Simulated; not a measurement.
# How settings change the result for H-capped CdS nanowire along [112] (50 atoms), part 3 of 3

One fixed geometry of H-capped CdS nanowire along [112] (50 atoms) is solved on a ladder of settings. A setting counts as converged where the r.m.s. difference of forces stays under 1 % of the r.m.s. force.

Kohn-Sham DFT, PBE, PAW (set soft_2), plane waves.

The cell: 15 Cd, 13 S and 22 H. Caps of real hydrogen don't mimic the fractional bonds of a polar compound. Beside vacuum, support functions can miss their usual error bounds without a warning.

So far. Step 9 (Support functions medium): Forces differ from the reference by 1.5 meV/Å r.m.s., 0.30 % of their size, within a tolerance of 1 %; the energy by -1.9 meV/atom. It took 90 s and 34 cycles; the reference's time can't be set against it, since the two runs asked for unlike analyses. Step 10 (Own harder PAW set (800 eV)): Forces differ from the reference by 3.8 meV/Å r.m.s., 0.78 % of their size.

### 12. What the reference run shows

The comparisons rest on this run, so its electronic structure is set out here.

Length of the force by element:

```
element  coordination  atoms  mean length of the force (eV/Å)  spread   least  most
     Cd           all     15                            0.729   0.379   0.237  1.67
      H           all     22                            0.730   0.499  0.0568  1.93
      S           all     13                            0.722   0.316   0.249  1.26
```

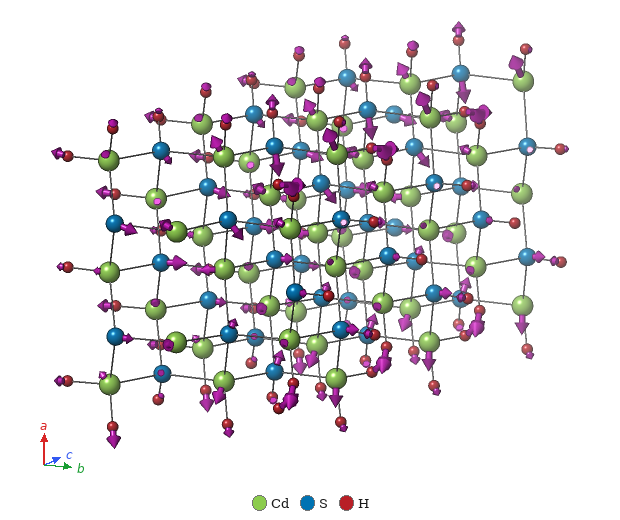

Forces as arrows; the longest in the cell is 1.93 eV/Å. Bonds to atoms that aren't drawn are left out. 1×1×3 cells are drawn. Some periodic images of atoms are drawn too.

Löwdin charges by element (they lack the spilled electrons, 0.074 e an atom on average):

| element | coordination | atoms | mean charge (e) | spread | least | most |
| --- | --- | --- | --- | --- | --- | --- |
| Cd | all | 15 | 1.24 | 0.0196 | 1.21 | 1.27 |
| H | all | 22 | -0.188 | 0.267 | -0.479 | 0.207 |
| S | all | 13 | -0.830 | 0.221 | -1.08 | -0.621 |

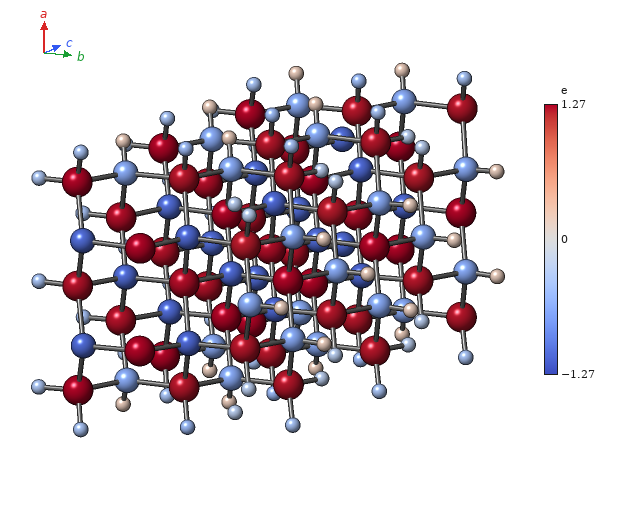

Atoms coloured by Löwdin charge. Bonds to atoms that aren't drawn are left out. 1×1×3 cells are drawn. Some periodic images of atoms are drawn too.

By region:

```
  region  atoms  mean length of the force (eV/Å)
    wire     28                            0.726
hydrogen     22                             0.73
```

Density of states as counts of states in windows of 1 eV (from the Fermi level), total and the larger projections:

```csv
from (eV),to (eV),total,wire,Cd d,S p,H s,hydrogen,Cd s
-14,-13,9.4,8.7,0.5,0.0,0.6,0.6,0.7
-13,-12,6.0,6.0,0.5,0.0,0.0,0.0,0.5
-12,-11,0.6,0.6,0.1,0.0,0.0,0.0,0.0
-11,-10,0.0,0.0,0.0,0.0,0.0,0.0,0.0
-10,-9,22.8,22.1,20.6,1.3,0.7,0.7,0.1
-9,-8,62.7,61.7,58.8,2.5,0.9,0.9,0.2
-8,-7,59.4,57.6,53.0,3.5,1.7,1.7,0.7
-7,-6,16.8,15.2,9.2,4.1,1.4,1.4,1.3
-6,-5,10.3,8.3,1.2,5.0,1.8,1.8,1.6
-5,-4,15.5,13.6,0.9,8.9,1.6,1.6,3.2
-4,-3,19.4,17.0,1.4,13.8,1.9,1.9,1.4
-3,-2,17.2,15.0,1.1,13.0,1.5,1.5,0.7
-2,-1,14.0,10.1,0.9,8.5,3.4,3.4,0.6
-1,0,16.3,6.4,1.0,4.4,9.1,9.1,0.8
0,1,3.7,1.0,0.2,0.6,2.4,2.4,0.2
1,2,3.4,2.0,0.0,0.5,0.7,0.7,1.0
2,3,11.9,5.4,0.0,2.0,2.3,2.3,2.7
3,4,18.7,6.9,0.0,2.6,2.7,2.7,3.7
4,5,24.2,5.6,0.1,2.4,2.7,2.7,2.9
```

The curve was stored every 0.100 eV, coarse against its broadening of 0.08 eV, so these counts are rough.

Between -26 and -14 eV lie 10 more states.

The stored curve holds about 280 of the 400 electrons; the rest, give or take the few that broadening carries across the Fermi level, lie in deeper levels below its range.

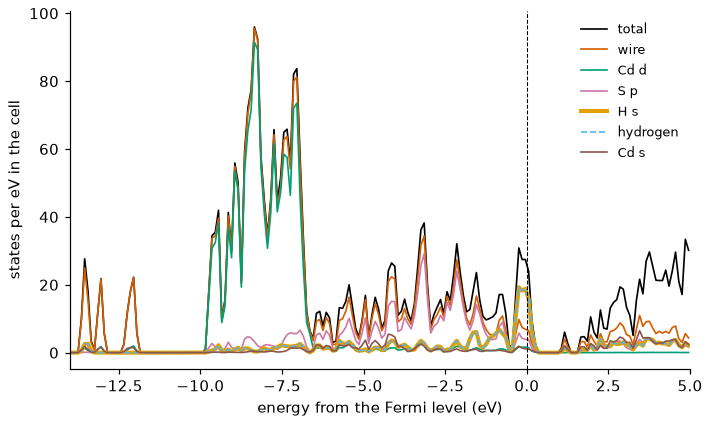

Total and projected density of states, with the broadening of the input.

The levels nearest the highest filled one (over half full), pooled over k-points and spins:

| level less the highest filled one (eV) | occupation |
| --- | --- |
| -0.170 | 2 |
| -0.134 | 2 |
| -0.0931 | 2 |
| -0.0409 | 2.00 |
| -0.0189 | 2.00 |
| 0 | 1.98 |
| 0.0885 | 0.815 |
| 0.0897 | 0.79 |
| 0.121 | 0.248 |
| 0.128 | 0.175 |
| 0.256 | 0 |
| 1.25 | 0 |

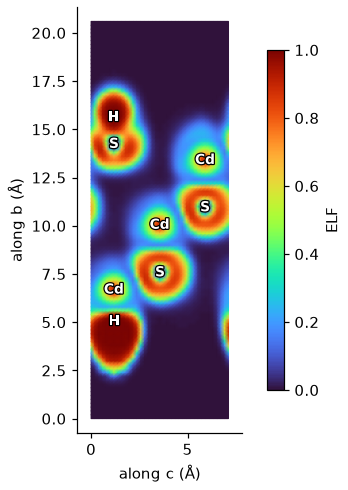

ELF in the cb plane at fractional x = 0.401, with atoms of Cd and S and H within 0.2 Å of it. It is the smooth field of the valence electrons, not physical close to the nuclei. The map starts off the cell's origin, so that atoms lie inside it.

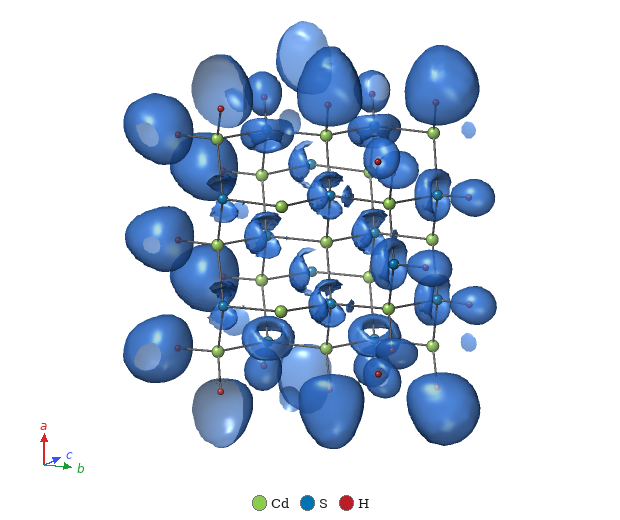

Surface of ELF = 0.85. Bonds to atoms that aren't drawn are left out.

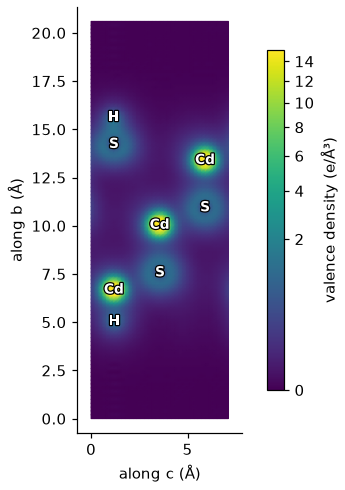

Valence density in the cb plane at fractional x = 0.401, with atoms of Cd and S and H within 0.2 Å of it. It is the smooth field of the valence electrons, not physical close to the nuclei. The map starts off the cell's origin, so that atoms lie inside it. The colour scale is stretched toward low values.

Mean Löwdin charges: Cd +1.24, H -0.19, S -0.83 e (they miss 0.92 % of the electrons, so they add up to more than the cell's charge). Within 0.4 eV of the Fermi level the largest share is H s (70 % of the projected weight).

### 13. Distances and neighbours

Bonds and neighbours are counted at the geometry of the runs.

Normalised to the volume that the atoms fill. g(r), total and by pair (bins of 0.2 Å):

| r (Å) | total | H-H | H-Cd | H-S | Cd-Cd | Cd-S | S-S |
| --- | --- | --- | --- | --- | --- | --- | --- |
| 1.30 | 1.87 | 2.19 | 0.00 | 6.30 | 0.00 | 0.00 | 0.00 |
| 1.50 | 0.00 | 0.00 | 0.00 | 0.00 | 0.00 | 0.00 | 0.00 |
| 1.70 | 1.96 | 0.00 | 7.38 | 0.00 | 0.00 | 0.00 | 0.00 |
| 1.90 | 0.00 | 0.00 | 0.00 | 0.00 | 0.00 | 0.00 | 0.00 |
| 2.10 | 0.00 | 0.00 | 0.00 | 0.00 | 0.00 | 0.00 | 0.00 |
| 2.30 | 0.00 | 0.00 | 0.00 | 0.00 | 0.00 | 0.00 | 0.00 |
| 2.50 | 2.66 | 0.00 | 0.00 | 0.00 | 0.00 | 16.95 | 0.00 |
| 2.70 | 0.15 | 0.76 | 0.00 | 0.00 | 0.00 | 0.00 | 0.00 |
| 2.90 | 0.22 | 0.24 | 0.67 | 0.00 | 0.00 | 0.00 | 0.00 |
| 3.10 | 0.15 | 0.00 | 0.56 | 0.00 | 0.00 | 0.00 | 0.00 |
| 3.30 | 0.81 | 1.03 | 2.31 | 0.00 | 0.00 | 0.00 | 0.00 |
| 3.50 | 1.15 | 0.00 | 0.00 | 5.00 | 0.00 | 0.00 | 0.00 |
| 3.70 | 0.13 | 0.68 | 0.00 | 0.00 | 0.00 | 0.00 | 0.00 |
| 3.90 | 0.43 | 2.24 | 0.00 | 0.00 | 0.00 | 0.00 | 0.00 |
| 4.10 | 3.17 | 3.17 | 0.00 | 0.75 | 14.45 | 0.00 | 15.95 |
| 4.30 | 0.72 | 0.20 | 0.61 | 2.29 | 0.00 | 0.00 | 0.00 |
| 4.50 | 1.05 | 0.58 | 3.56 | 0.00 | 0.00 | 0.00 | 0.00 |
| 4.70 | 0.33 | 0.17 | 0.00 | 0.00 | 0.00 | 1.89 | 0.00 |
| 4.90 | 1.33 | 0.32 | 0.00 | 0.14 | 0.00 | 7.90 | 0.00 |
| 5.10 | 0.16 | 0.15 | 0.39 | 0.12 | 0.00 | 0.00 | 0.00 |
| 5.30 | 0.69 | 0.00 | 0.62 | 2.32 | 0.00 | 0.00 | 0.00 |
| 5.50 | 0.39 | 0.00 | 1.19 | 0.33 | 0.00 | 0.00 | 0.00 |
| 5.70 | 0.30 | 0.06 | 0.67 | 0.00 | 0.87 | 0.00 | 0.50 |
| 5.90 | 0.52 | 0.72 | 0.20 | 0.00 | 1.83 | 0.00 | 2.44 |
| 6.10 | 0.21 | 0.21 | 0.62 | 0.00 | 0.00 | 0.00 | 0.00 |
| 6.30 | 1.14 | 0.39 | 0.00 | 1.42 | 0.00 | 4.71 | 0.00 |
| 6.50 | 0.23 | 0.27 | 0.54 | 0.15 | 0.00 | 0.00 | 0.00 |
| 6.70 | 0.67 | 0.17 | 0.70 | 1.98 | 0.00 | 0.00 | 0.00 |

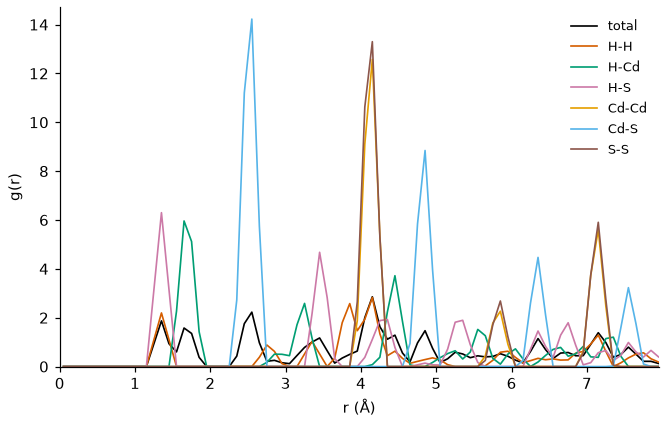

Pair distribution functions, lightly smoothed.

Bonds by pair of elements; cutoffs follow the first minimum of g(r), held within bounds set by covalent radii, and pairs that aren't listed don't count as bonded:

| pair A-B | cutoff (Å) | bonds | mean length (Å) | spread (Å) | shortest (Å) | B about A | A about B |
| --- | --- | --- | --- | --- | --- | --- | --- |
| H-Cd | 2.12 | 15 | 1.69 | 0.026 | 1.65 | 0.682 | 1 |
| H-S | 1.7 | 7 | 1.35 | 0.017 | 1.32 | 0.318 | 0.538 |
| Cd-S | 2.98 | 45 | 2.52 | 0.027 | 2.47 | 3 | 3.46 |

How many atoms have how many bonded neighbours:

```
element  mean   1   4
     Cd     4   0  15
      H     1  22   0
      S     4   0  13
```

Bond angles, per cent of each kind in bins of 5°:

```
angle (°)  Cd-S-Cd  S-Cd-S  H-Cd-S  Cd-S-H
  105–110     64.9    77.6    64.9    71.4
  110–115     35.1    22.4    35.1    28.6
```

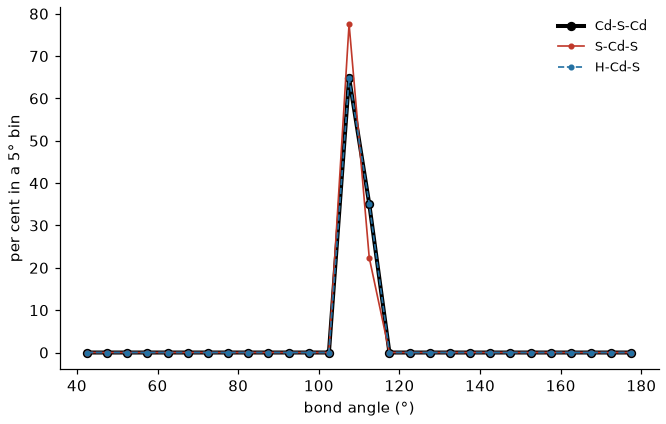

Distributions of the most common bond angles.

Bond angles (no mean is given where the spread exceeds 20°):

| angle | count | mean (°) | spread (°) |
| --- | --- | --- | --- |
| Cd-S-Cd | 57 | 110 | 1 |
| S-Cd-S | 49 | 109 | 0.9 |
| H-Cd-S | 37 | 110 | 1.1 |
| Cd-S-H | 21 | 109 | 1.4 |
| H-Cd-H | 4 | 109 | 1.7 |

By these cutoffs all Cd atoms have 4, all H atoms have 1 and all S atoms have 4 bonded neighbours. The Cd-S-Cd angle averages 110° with a spread of 1.0°.

A closer look about H48, whose charge lies farthest from its element's mean: 16 atoms, nearest first, numbered in the order of the input, with positions taken from that point.

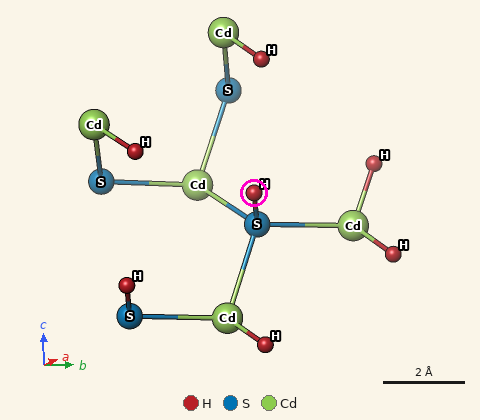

The atoms of the table, within 4.3 Å (arrows a, b, c point along x, y, z); some may hide others; the central atom is ringed.

| atom | x | y | z | distance (Å) | bonds | Löwdin charge (e) | Fx | Fy | Fz (eV/Å) |
| --- | --- | --- | --- | --- | --- | --- | --- | --- | --- |
| H48 | 0.00 | 0.00 | 0.00 | 0.00 | 1 | 0.21 | 0.71 | -0.26 | 0.52 |
| S27 | -1.06 | 0.44 | -0.65 | 1.32 | 4 | -0.63 | -1.25 | 0.21 | 0.00 |
| Cd28 | -1.10 | 2.96 | -0.61 | 3.22 | 4 | 1.22 | 1.32 | 0.04 | -1.02 |
| Cd26 | -1.08 | -0.37 | -3.01 | 3.22 | 4 | 1.23 | 0.88 | -0.26 | -0.46 |
| Cd22 | -3.16 | -0.39 | 0.56 | 3.24 | 4 | 1.27 | 0.26 | -0.86 | 0.26 |
| H47 | 0.31 | 0.14 | 3.31 | 3.32 | 1 | -0.47 | 0.54 | 0.25 | -0.31 |
| H42 | 0.28 | -3.19 | 0.92 | 3.33 | 1 | -0.39 | 0.41 | 0.16 | -0.25 |
| H50 | -1.11 | 3.53 | 0.95 | 3.82 | 1 | -0.27 | -0.34 | 0.51 | 1.83 |
| H49 | 0.31 | 3.52 | -1.48 | 3.83 | 1 | -0.40 | -0.01 | 0.12 | -0.01 |
| H47 | 0.31 | 0.14 | -3.82 | 3.84 | 1 | -0.47 | 0.54 | 0.25 | -0.31 |
| H43 | -0.01 | -3.36 | -2.39 | 4.13 | 1 | 0.19 | 0.22 | -0.08 | 0.19 |
| Cd26 | -1.08 | -0.37 | 4.12 | 4.27 | 4 | 1.23 | 0.88 | -0.26 | -0.46 |
| S23 | -3.10 | 0.43 | 2.93 | 4.29 | 4 | -1.08 | -0.77 | 0.58 | 0.15 |
| Cd18 | -1.11 | -3.79 | 1.74 | 4.31 | 4 | 1.26 | 0.30 | 0.03 | -0.31 |
| S21 | -3.12 | -2.93 | 0.58 | 4.32 | 4 | -1.06 | -0.29 | 0.97 | 0.06 |
| S19 | -1.11 | -2.92 | -3.02 | 4.34 | 4 | -0.62 | -0.41 | 0.33 | 0.06 |

The column of bonds counts only the pairs H-Cd within 2.12 Å, H-S within 1.70 Å, Cd-S within 2.98 Å; other neighbours, such as metal atoms beside each other in a compound, aren't counted, and periodic images can show an atom twice.

### 14. Results

| Quantity | Value |
| --- | --- |
| free energy per atom | -2717.7471 eV/atom |
| r.m.s. force component | 0.4858 eV/Å |
| wall time of the 9 DFT runs | 8.7 min |

What this shows: Tightening the reference moves its forces by 0.25 % with a cutoff of 600 eV and 4.0e-4 % with the preset high at the same cutoff, within the tolerance. No finished run tests a denser k-mesh on its own, so convergence there is open, and in a cell without a clear gap sampling can be the largest error. Of the other numerical variants, support functions medium (0.30 %) stays within 1 % of the reference; Γ point alone (12 %) and cutoff 200 eV (39 %) lie over 1 %. Among the changes of functional, dispersion, potentials or spin set against this reference, functional BLYP moves the forces most, by 90 meV/Å r.m.s. (18 %). At 50 atoms the run with support functions medium takes roughly 2.5 times the time of plane waves (whose run also made extra analyses, so the like-for-like ratio is larger), in 34 SCF cycles against 26. Differences between support functions and plane waves include what basis error the plane-wave run still has.

4 levels are partly filled by over 2 % (on the run's k-points), and the list of levels jumps by 1.00 eV between +0.26 and +1.25 eV: the Fermi level sits among few, sparse states, as at a band edge, among defect levels or in a metal whose levels bunch into shells on a coarse mesh. Counting bonds as in the table, all Cd atoms have 4, all H atoms have 1 and all S atoms have 4 bonded neighbours.

**Limits.** The geometry was built by rule and isn't relaxed at this level: its force components are 0.49 eV/Å r.m.s.

Wall times in the study that this comes from, which may hold more runs than are used here (Cd15H22S13, 50 atoms), all on 8 threads of Intel Xeon 6975P-C (Granite Rapids), shared host:

| run | level | k-mesh | cutoff | runs | wall time |
| --- | --- | --- | --- | --- | --- |
| SCF and DOS | PBE | 1×1×2 | 420 eV | 2 | 35 to 36 s each |
| SCF and DOS (altered settings) | PBE | 1×1×1 | 420 eV | 1 | 20 s |
| SCF and DOS | BLYP | 1×1×2 | 420 eV | 1 | 36 s |
| SCF and DOS (altered settings) | PBE | 1×1×2 | 200 eV | 1 | 15 s |
| SCF and DOS | r2SCAN | 1×1×2 | 500 eV | 1 | 95 s |
| SCF and DOS | PBE | 1×1×2 | 600 eV | 1 | 65 s |
| SCF | PBE, medium-accuracy support functions | 1×1×2 | 420 eV | 1 | 90 s |
| SCF and DOS | PBE | 1×1×2 | 800 eV | 1 | 2.2 min |

[Logs are printed without paths, hosts, clocks, repeated set-up lines and the standing remarks that a program may print on its own settings, such as how far it seeks lower states.]

[Hosts, paths, dates, database ids (printed as entryN), source tags and the programs' standing remarks are cut or masked in the printed files.]
